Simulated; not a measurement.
**Run report: PtCS$_{2}$, single-point calculation**

- system: PtCS$_{2}$ (slab, 4 atoms in the cell)
- method: DFT PBE+D3(BJ), scalar-relativistic, plane waves, PAW, PAW set soft_1, spin-polarised

Figures and captions count atoms from 1; the log counts them from 0 in places.

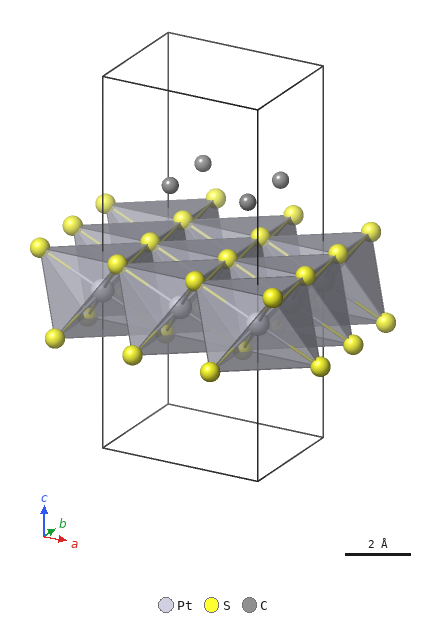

**Figure 1.** The input geometry (polyhedral view of the 2 × 2 repeat of the cell, with the vacuum cut short, seen slightly off an axis; polyhedra are completed across the faces of the cell). An atom can appear more than once, as a periodic image.

**Input**
```yaml
crystal:
  lattice:
    - [3.5413046828, 0.0, 0.0]
    - [-1.7706523414, 3.0668598179, 0.0]
    - [0.0, 0.0, 19.4838786624]
  atoms:
    - { symbol: Pt, position: [0.0, 0.0, 0.2690398263] }
    - { symbol: S, position: [0.3333333333, 0.6666666667, 0.3327817205] }
    - { symbol: S, position: [0.6666666667, 0.3333333333, 0.2052979322] }
    - { symbol: C, position: [0.7777777778, 0.2222222222, 0.4544207453], spin: 2.0 }
basis:
  ecutwfc: 420
kpoints:
  mp_grid: { grid: [9, 9, 1] }
hamiltonian:
  xc: pbe
  pseudopotentials: { kind: paw, paw: { folder: soft_1 } }
  dispersion: d3bj
scf:
  occupations: { method: gaussian, width: 0.05 }
output:
  forces: true
  eigenvalues: true
  populations: true
magnetization:
  spin_polarized: true
efield:
  axis: 3
  dipole_correction: true
  ramp_width: 0.04
```

Command:
```bash
dft run input.yaml --threads 1 --pin off --max-ram 3072MiB --backend cpu --events-out ev --progress --plain --runs-dir out
```

**What the program printed**
```
Engine: dft, x86_64-unknown-linux-gnu
Pseudopotentials: kind: paw
Pseudopotential: Pt, paw, valence charge 18, recommended cutoff 420 eV (normal), [file]
Pseudopotential: S, paw, valence charge 6, recommended cutoff 420 eV (normal), [file]
Pseudopotential: C, paw, valence charge 4, recommended cutoff 420 eV (normal), [file]
Functional definition: PBE
  parameter kappa = 0.804
  parameter beta = 0.06672455060314922
  exchange = pbe_x(kappa = kappa, mu = beta*pi^2/3)
  correlation = pbe_c(beta = beta)
Crystal: 4 atoms, lattice volume = 211.608 Å³
Basis set: ecut = 420 eV, 4091 PW (Γ), exchange–correlation on 48×48×270 points (8 copies of the dense FFT grid, shifted against one another)
Bands: 22, of which v1, the nominal top of the filled ones, is band 17 counted from 1 (16 counted from 0)
Symmetry: 2 space group operations
k-points: 25 of 81 (time reversal used)
Non-local potential: Pt, projectors of the file, l = 0: 3, l = 1: 2, l = 2: 2, l = 3: 1
Non-local potential: S, projectors of the file, l = 0: 2, l = 1: 2, l = 2: 1
Non-local potential: C, projectors of the file, l = 0: 2, l = 1: 2, l = 2: 1
PAW form: soft (Blöchl's): semilocal exchange-correlation on the pseudo side does not see the compensation charge
PAW one-centre angular grid: Pt, 590 points (default); XC on 64 Gauss nodes
PAW one-centre angular grid: S, 110 points (default); XC on 64 Gauss nodes
PAW one-centre angular grid: C, 110 points (default); XC on 64 Gauss nodes
Starting moments: Σ|m| = 2 μB on 1 of 4 sites
Initial wavefunctions: pseudopotential atomic-orbital guess
Functional: x = pbe(κ = 0.804, μ = 0.2195149727645171), c = pbe(β = 0.06672455060314922)
SCF iter   1: F=—  HF=-14575.869762 eV  |F-HF|=—  |Δ(HF+E_count)|=         —  Δρ=2.73e-2 (↑2.73e-2 ↓2.64e-2)  dr2=8.93e0  dr2_m=1.95e-2  M=2.000 μB ∫|m|=2.153 μB  β_m=1.00  ethr=3.10e-3  p=0.000 e·Å  D=5.78e-7 V/Å  ΔV_dip=-0.00 eV  dr2_dipole=2.36e-1  V_vac-E_F(+/−)=5.46/5.46 eV  ⟨swp⟩=11.3  Hψ=7660  notcnv=0
Mixer restart at iter 1: flushing history
efield: sawtooth ramp at fractional position 0.8099 (placed from the atoms, in the widest stretch of the axis that holds none; the zero of the levels goes with the place), width 0.0400; the density the first Hamiltonian is built on has a dipole p = 0.000 e·Å; the dipole correction subtracts the counter field D = 5.78e-7 V/Å, which shifts the + side's vacuum level by -0.00 eV against the − side's; the planar-averaged density in the ramp window peaks in size at 4.3e-6 e/Å³
preconditioner: auto → LDOS  [metal: Δε(μ)=0.017 eV  Ē_g=7.804 eV  σ=0.050 eV  W_gap=0.18  n_scr=12 (ndim 8)  ℏωp=13.0 eV  f_vac=0.588  D(μ)=2.98/eV (n_scr^D=8)]
spin=Collinear: LDOS preconditioning applied to the charge; magnetization (m = ρ↑ − ρ↓) channel mixes plain (no charge-response kernel on spin).
SCF iter   2: F=—  HF=-14574.874543 eV  |F-HF|=—  |Δ(HF+E_count)|=   9.95e-1  Δρ=1.41e-2 (↑1.34e-2 ↓1.41e-2)  dr2=2.51e0  dr2_m=3.56e-3  M=2.000 μB ∫|m|=2.118 μB  β_m=0.42  ethr=3.10e-3  p=0.025 e·Å  D=2.15e-2 V/Å  ΔV_dip=-0.42 eV  dr2_dipole=2.54e-1  V_vac-E_F(+/−)=5.49/5.91 eV  ⟨swp⟩=3.1  Hψ=2374  notcnv=0  defer=28
density mixer auto → msr1: a metal under ldos (density of states about μ 0.96 of a free-electron gas's, 12 screened modes)
SCF iter   3: F=—  HF=-14574.595037 eV  |F-HF|=—  |Δ(HF+E_count)|=   2.80e-1  Δρ=4.86e-3 (↑3.94e-3 ↓4.86e-3)  dr2=3.48e-1  dr2_m=1.04e-2  M=2.000 μB ∫|m|=2.103 μB  β_m=0.61  ethr=3.10e-3  p=0.011 e·Å  D=9.60e-3 V/Å  ΔV_dip=-0.19 eV  dr2_dipole=1.08e-1  V_vac-E_F(+/−)=5.55/5.74 eV  ⟨swp⟩=2.7  Hψ=1796  notcnv=0  defer=28
SCF iter   4: F=—  HF=-14574.576519 eV  |F-HF|=—  |Δ(HF+E_count)|=   1.85e-2  Δρ=2.08e-3 (↑2.08e-3 ↓1.29e-3)  dr2=1.26e-2  dr2_m=3.89e-3  M=2.000 μB ∫|m|=2.078 μB  β_m=0.69  ethr=1.02e-3  p=-0.018 e·Å  D=-1.55e-2 V/Å  ΔV_dip=0.30 eV  dr2_dipole=3.60e-3  V_vac-E_F(+/−)=5.80/5.50 eV  ⟨swp⟩=2.2  Hψ=1673  notcnv=0  defer=28
SCF iter   5: F=—  HF=-14574.579711 eV  |F-HF|=—  |Δ(HF+E_count)|=   3.19e-3  Δρ=6.66e-4 (↑6.66e-4 ↓4.00e-4)  dr2=4.01e-3  dr2_m=2.58e-4  M=2.000 μB ∫|m|=2.073 μB  β_m=0.67  ethr=3.72e-5  p=-0.035 e·Å  D=-2.96e-2 V/Å  ΔV_dip=0.58 eV  dr2_dipole=1.77e-4  V_vac-E_F(+/−)=5.94/5.36 eV  ⟨swp⟩=2.0  Hψ=1898  notcnv=0  defer=28
SCF iter   6: F=—  HF=-14574.579886 eV  |F-HF|=—  |Δ(HF+E_count)|=   1.75e-4  Δρ=2.73e-4 (↑2.73e-4 ↓2.61e-4)  dr2=1.77e-3  dr2_m=3.40e-5  M=2.000 μB ∫|m|=2.072 μB  β_m=0.61  ethr=1.18e-5  p=-0.033 e·Å  D=-2.80e-2 V/Å  ΔV_dip=0.55 eV  dr2_dipole=5.25e-4  V_vac-E_F(+/−)=5.99/5.44 eV  ⟨swp⟩=2.2  Hψ=1652  notcnv=0  defer=28
SCF iter   7: F=—  HF=-14574.579750 eV  |F-HF|=—  |Δ(HF+E_count)|=   1.36e-4  Δρ=1.68e-4 (↑1.68e-4 ↓9.25e-5)  dr2=7.69e-5  dr2_m=1.84e-5  M=2.000 μB ∫|m|=2.071 μB  β_m=0.70  ethr=5.21e-6  p=-0.035 e·Å  D=-3.03e-2 V/Å  ΔV_dip=0.59 eV  dr2_dipole=1.28e-6  V_vac-E_F(+/−)=6.00/5.41 eV  ⟨swp⟩=2.1  Hψ=1550  notcnv=0  defer=28
SCF iter   8: F=—  HF=-14574.579767 eV  |F-HF|=—  |Δ(HF+E_count)|=   1.70e-5  Δρ=4.20e-5 (↑4.20e-5 ↓4.08e-5)  dr2=1.07e-5  dr2_m=1.90e-6  M=2.000 μB ∫|m|=2.072 μB  β_m=0.71  ethr=2.26e-7  p=-0.036 e·Å  D=-3.11e-2 V/Å  ΔV_dip=0.61 eV  dr2_dipole=1.90e-7  V_vac-E_F(+/−)=6.01/5.41 eV  ⟨swp⟩=2.0  Hψ=1707  notcnv=0  defer=28
SCF iter   9: F=—  HF=-14574.579771 eV  |F-HF|=—  |Δ(HF+E_count)|=   3.39e-6  Δρ=1.50e-5 (↑1.50e-5 ↓1.11e-5)  dr2=7.81e-7  dr2_m=1.69e-7  M=2.000 μB ∫|m|=2.072 μB  β_m=0.79  ethr=3.14e-8  p=-0.037 e·Å  D=-3.14e-2 V/Å  ΔV_dip=0.61 eV  dr2_dipole=5.96e-9  V_vac-E_F(+/−)=6.02/5.41 eV  ⟨swp⟩=2.0  Hψ=1672  notcnv=0  defer=28
SCF iter  10: F=—  HF=-14574.579771 eV  |F-HF|=—  |Δ(HF+E_count)|=   6.66e-7  Δρ=5.06e-6 (↑4.93e-6 ↓5.06e-6)  dr2=1.34e-7  dr2_m=2.86e-8  M=2.000 μB ∫|m|=2.072 μB  β_m=0.80  ethr=2.30e-9  p=-0.037 e·Å  D=-3.14e-2 V/Å  ΔV_dip=0.61 eV  dr2_dipole=6.16e-9  V_vac-E_F(+/−)=6.02/5.41 eV  ⟨swp⟩=2.0  Hψ=1692  notcnv=0  defer=28
SCF iter  11: F=—  HF=-14574.579771 eV  |F-HF|=—  |Δ(HF+E_count)|=   8.19e-8  Δρ=2.93e-6 (↑2.93e-6 ↓2.46e-6)  dr2=5.50e-8  dr2_m=4.04e-9  M=2.000 μB ∫|m|=2.072 μB  β_m=0.70  ethr=2.94e-10  p=-0.037 e·Å  D=-3.15e-2 V/Å  ΔV_dip=0.61 eV  dr2_dipole=6.45e-11  V_vac-E_F(+/−)=6.02/5.41 eV  ⟨swp⟩=9.1  Hψ=5925  notcnv=0
SCF iter  12: F=-14574.579771 eV  HF=-14574.579771 eV  |F-HF|=1.02e-10  |Δ(HF+E_count)|=   2.32e-9  Δρ=1.20e-6 (↑1.20e-6 ↓7.21e-7)  dr2=6.42e-9  dr2_m=1.16e-9  M=2.000 μB ∫|m|=2.072 μB  ethr=1.62e-10  p=-0.037 e·Å  D=-3.15e-2 V/Å  ΔV_dip=0.61 eV  dr2_dipole=9.82e-10  V_vac-E_F(+/−)=6.02/5.41 eV  ⟨swp⟩=4.6  Hψ=3706  notcnv=0
SCF 1 converged in 12 iterations: F = -14574.579771 eV  dr2 = 6.42e-9
  greatest PAW one-centre occupation: 1.000 electrons in one spin orbital (limit 2), on the Pt atom at site 0 (counted from 0), in its partial waves of l = 0
```

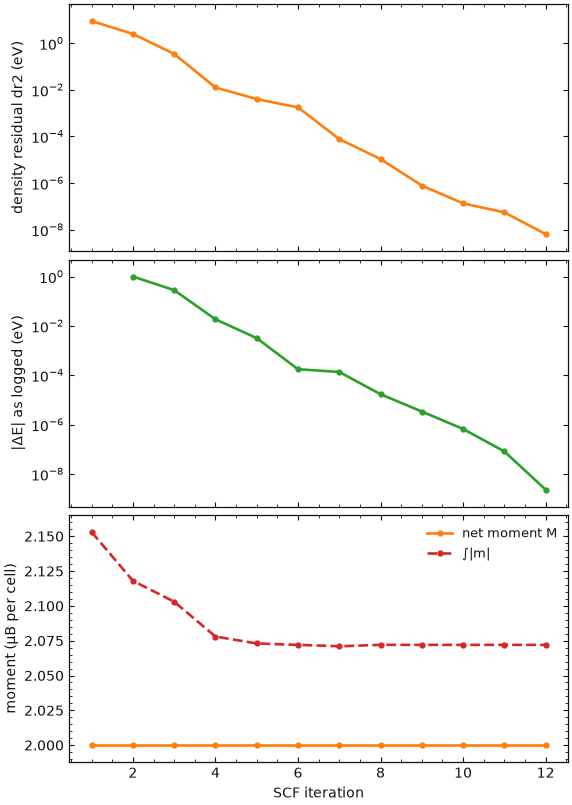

**Figure 2.** Convergence of the self-consistent field: density residual dr2, size of the energy change and magnetic moment against the SCF iteration. The residual falls at every step. The net moment stays at 2.0 μB per cell.

```
SCF converged after 12 iterations
Magnetization: 2.0000 μB (18.0000 up, 16.0000 down)
Absolute magnetization: 2.0718 μB (∫|ρ↑−ρ↓|, with the PAW one-centre terms)
Spin contamination: 0.0331 ħ² per cell (⟨S²⟩ above its minimum at these occupations)
Per-site moments (μB) at R_I (Å): [(0.06204158677891365, 0.9867887144056255), (-0.02136035549251116, 0.9867887148228781), (0.03592103521271213, 0.9867887144056255), (1.5823247734151529, 1.228407310810563)]
Free energy (F): -14574.579771 eV
Harris-Foulkes:  -14574.579771 eV  (|F-HF|=1.02e-10)
Internal energy: -14574.576879 eV  (E = F + TS)
E sigma→0 (E₀):  -14574.578325 eV
Entropy (-TS):   -0.002892 eV (-0.723 meV/atom)
Fermi energy:    -0.822085 eV
Dipole field:    D = -0.031494 V/Å  (p = -0.036830 e·Å, saw-weighted, corrected)
Work function:   Φ+ = 6.0217 eV   Φ− = 5.4081 eV
Levels:          The Fermi level and band energies are counted from a zero that moves with the ramp; work functions are not
--- Per-component energies (eV) ---
  E_band       = -691.449901
  E_kinetic    = 875.041558
  E_local      = -20501.893299  (includes V_loc(G=0)·N_el)
  E_nonlocal   = 299.542199
  E_hartree    = 9732.661023
  E_xc         = -450.708294
  E_vxc        = -485.993818  (∫ρ·V_xc dr)
  E_paw        = -10799.012254  (= ΣΔE_a)
  E_vpaw       = -342.655261  (= ΣTr[D̂ρ^β])
  E_aug_tail   = 0.001114  (compensation charges beyond the density's cutoff)
  E_efield     = 0.000580  (sawtooth field / dipole correction)
  E_vefield    = -0.812721  (∫n·V_field dr)
  E_ewald      = 6270.820127
  E_disp       = -1.029633  (pairwise vdW)
  E_smearing   = -0.002892  (= −TS)
  E_closure    = 0.000000  (closes the sum)
  Σ components = -14574.579771   (vs F -14574.579771, Δ=0.00e0)
--- Forces (eV/Å), atoms counted from 1 ---
  atom   1  Pt     0.02307757    -0.01332384     0.13400955
  atom   2  S     -0.05738886     0.03313347     0.35535330
  atom   3  S      0.03843965    -0.02219314    -0.05657677
  atom   4  C     -0.00412318     0.00238052    -0.43278014
  max |Σ_I F_I| component: 5.94e-6 eV/Å
--- Band table (eV; the first three rows and the last of 50) ---
  k-point 0 ↑: bands = ["-100.3533", "-54.5097", "-54.5056", "-54.4290", "-15.9027", "-13.7275", "-10.3538", "-7.3596", "-7.3586", "-7.0098", "-4.6673", "-4.6637", "-2.9276", "-2.5792", "-2.1200", "-2.0778", "-0.7934", "-0.3531", "-0.3074", "1.4210", "1.4856", "3.8614"]
  k-point 1 ↑: bands = ["-100.3533", "-54.5111", "-54.5075", "-54.4287", "-15.7474", "-13.7535", "-10.2980", "-7.3379", "-7.2643", "-6.8774", "-4.9197", "-4.7874", "-3.2346", "-2.6506", "-2.0351", "-1.9617", "-0.8805", "-0.4484", "-0.3088", "0.8590", "1.2530", "4.1569"]
  k-point 2 ↑: bands = ["-100.3532", "-54.5164", "-54.5104", "-54.4278", "-15.3175", "-13.8223", "-10.1419", "-7.2448", "-7.0405", "-6.5501", "-5.6951", "-4.9532", "-3.7798", "-2.4276", "-2.1622", "-2.0533", "-1.3453", "-0.7776", "-0.4171", "0.4228", "1.0259", "4.7002"]
  k-point 24 ↓: bands = ["-100.3136", "-54.4913", "-54.4611", "-54.3730", "-14.3318", "-13.8774", "-8.1262", "-7.2330", "-6.7486", "-6.0066", "-5.5200", "-4.2367", "-3.7961", "-3.6164", "-3.4221", "-2.9279", "-0.1912", "0.9375", "1.0059", "1.6632", "1.8055", "4.1134"]
--- Löwdin populations: 4 sites ---
  site symbol       q [e]    m [muB]
     0     Pt     17.3300     0.0617
     1      S      6.1273    -0.0494
     2      S      6.2324     0.0694
     3      C      4.0748     1.9065
  spilling = 0.006923 (of n_electrons = 34.000000)
```

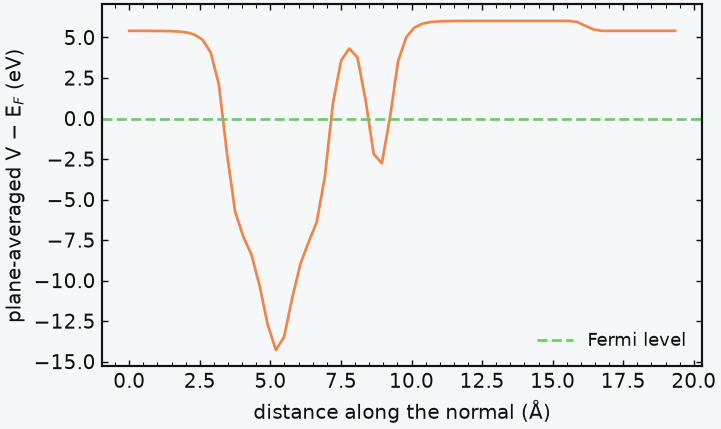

**Figure 3.** Plane average of the electrostatic potential energy of an electron across the cell, from the Fermi level. The vacuum level lies 6.02 eV above the Fermi level on the upper side and 5.41 eV on the lower.

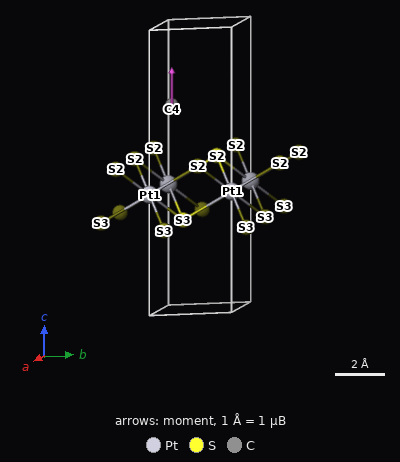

**Figure 4.** Magnetic moments of the sites as pink arrows (ball-and-stick view of the cell of the calculation, with the vacuum cut short, seen slightly off an axis; neighbours outside the cell are drawn fainter; atoms are numbered from 1 in the order of the input); small moments hardly show. The run is collinear, so the axis drawn is arbitrary. Site moments: C4 (1.58 μB); Pt1 (0.06 μB). They are counted near the atoms and needn't add up to the moment of the cell.

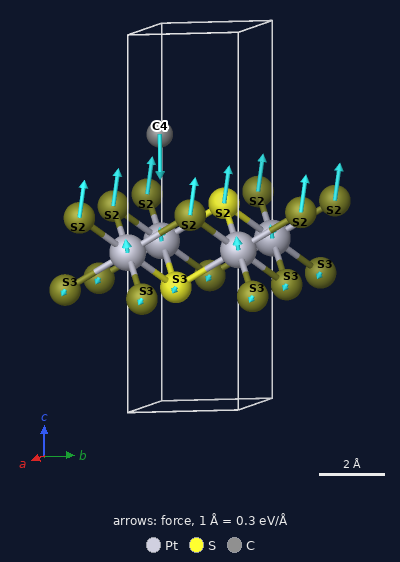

**Figure 5.** Forces on the atoms as teal arrows (ball-and-stick view of the cell of the calculation, with the vacuum cut short, seen slightly off an axis; neighbours outside the cell are drawn fainter; atoms are numbered from 1 in the order of the input). The largest act on C4 (0.43 eV/Å); S2 (0.36 eV/Å); Pt1 (0.14 eV/Å). The geometry is not a stationary point of this energy.

**Results in brief**

```json
{"quantity": "outcome", "value": "converged"}
{"quantity": "electrons treated", "value": "34"}
{"quantity": "free energy", "value": "−14574.5798 eV"}
{"quantity": "work function, top face", "value": "6.02 eV"}
{"quantity": "work function, bottom face", "value": "5.41 eV"}
{"quantity": "Fermi energy", "value": "−0.822 eV"}
{"quantity": "gap on the k-point mesh", "value": "none (metallic)"}
{"quantity": "net moment of the cell", "value": "2.00 μB"}
{"quantity": "integrated absolute moment", "value": "2.07 μB"}
{"quantity": "work function (upper face)", "value": "6.02 eV"}
{"quantity": "largest force (length of the vector)", "value": "0.433 eV/Å"}
{"quantity": "hardware", "value": "1 thread of Intel Xeon @ 2.50GHz (Skylake/Cascade Lake), 32 GiB of memory available, shared host"}
{"quantity": "wall time", "value": "31 s"}
{"quantity": "peak memory", "value": "0.54 GiB"}
```

**Notes**

Spin–orbit coupling is left out, which matters for Pt.
